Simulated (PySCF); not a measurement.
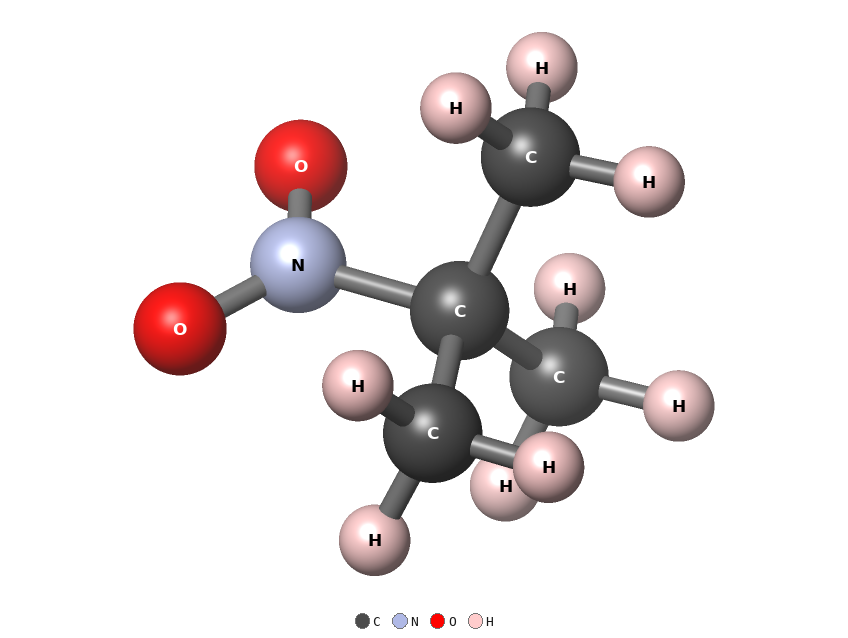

A ball-and-stick model of a molecule.

Computed geometry: PBE0-D3(BJ)/def2-SVP optimisation. No frequency run is at hand to confirm it as a minimum.

> What is the molecular formula?

C4H9NO2, 16 atoms: 4 carbon, 9 hydrogen, 1 nitrogen and 2 oxygen.

> What is its SMILES?

CC(C)(C)[N+](=O)[O-]

More results for the same structure follow; atom numbers are the same in all pictures, views and colours differ.

## Dipole moment

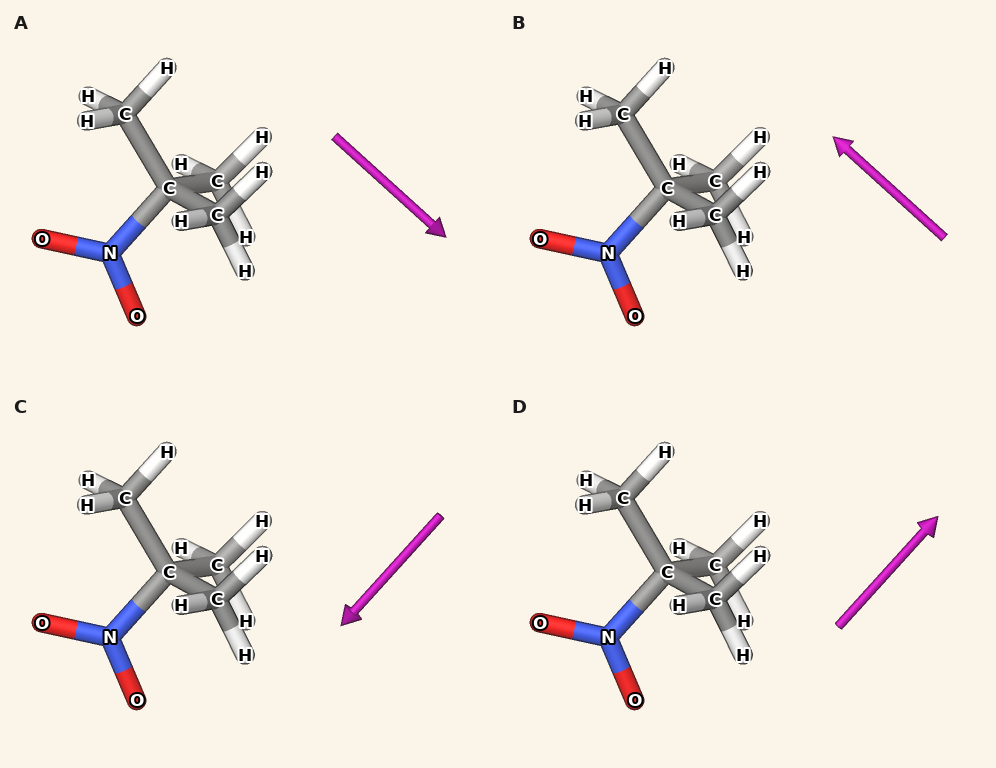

The same molecule four times, each with an arrow. No frequency run is at hand to confirm it as a minimum. Method: PBE0/def2-TZVP, gas phase (PySCF 2.14.0).

> Which arrow points along the dipole moment, from the negative to the positive end?

D. The dipole moment is 3.72 D.

## Bond orders

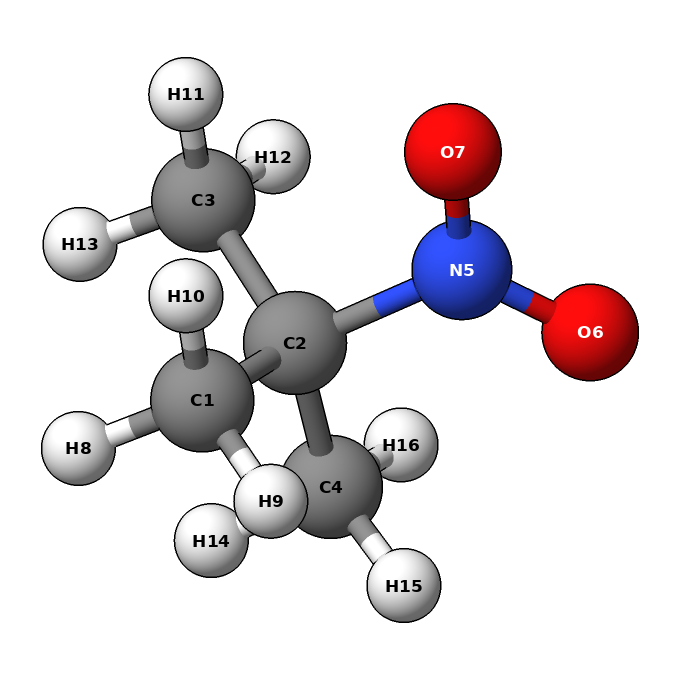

Every bond is drawn as one stick. No frequency run is at hand to confirm it as a minimum. Computed with PBE0/pcSseg-0 (PySCF 2.14.0).

List the Mayer bond orders of C1–H8, C1–H9, C1–C2, C2–C4, C2–N5, C1–H10, C3–H12, C3–H13, C4–H14, C4–H15, C4–H16, N5–O6, N5–O7 (one bond of each equivalent set). Atoms whose distances differ by more than 0.02 Å in this geometry are listed apart.

```json
{"bond": "C1–H8", "Mayer order": "0.92", "length (Å)": "1.100"}
{"bond": "C1–H9", "Mayer order": "0.92", "length (Å)": "1.100"}
{"bond": "C1–C2", "Mayer order": "0.95", "length (Å)": "1.525"}
{"bond": "C2–C4", "Mayer order": "0.96", "length (Å)": "1.516"}
{"bond": "C2–N5", "Mayer order": "0.59", "length (Å)": "1.537"}
{"bond": "C1–H10", "Mayer order": "0.91", "length (Å)": "1.098"}
{"bond": "C3–H12", "Mayer order": "0.92", "length (Å)": "1.100"}
{"bond": "C3–H13", "Mayer order": "0.92", "length (Å)": "1.100"}
{"bond": "C4–H14", "Mayer order": "0.91", "length (Å)": "1.100"}
{"bond": "C4–H15", "Mayer order": "0.91", "length (Å)": "1.098"}
{"bond": "C4–H16", "Mayer order": "0.92", "length (Å)": "1.098"}
{"bond": "N5–O6", "Mayer order": "1.41", "length (Å)": "1.207"}
{"bond": "N5–O7", "Mayer order": "1.39", "length (Å)": "1.209"}
```

## Charges

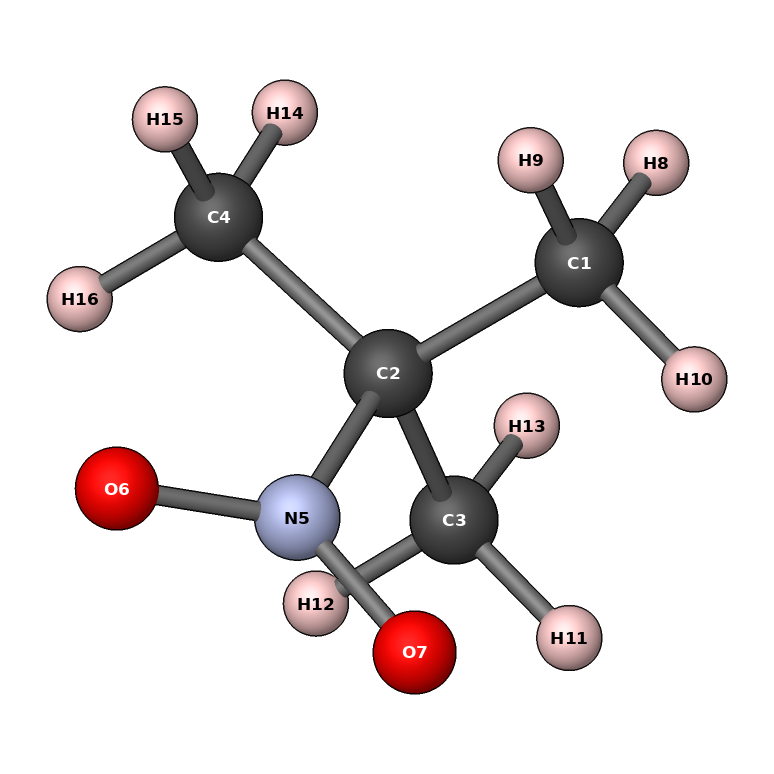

The questions are on IAO charges. No frequency run is at hand to confirm it as a minimum. Level of theory: PBE0/def2-SVP, gas phase (PySCF 2.14.0).

Give the IAO charges atom by atom.

```tsv
atom	value (e)
C1	−0.41
C2	0.11
C3	−0.41
C4	−0.41
N5	0.56
O6	−0.37
O7	−0.39
H8	0.14
H9	0.14
H10	0.16
H11	0.16
H12	0.14
H13	0.14
H14	0.14
H15	0.15
H16	0.15
```

Wall-clock times with 16 atoms in the input: PBE0/pcSseg-0 NMR shielding, 7.9 s; PBE0/def2-SVP NMR shielding, 15 s; PBE0/def2-TZVP NMR shielding, 41 s; PBE0-D3(BJ)/def2-SVP geometry optimisation, 57 s. They ran on one thread of Arm Neoverse V1. Each time covers all that its run computed. The hosts were shared with other jobs, which can slow a run.
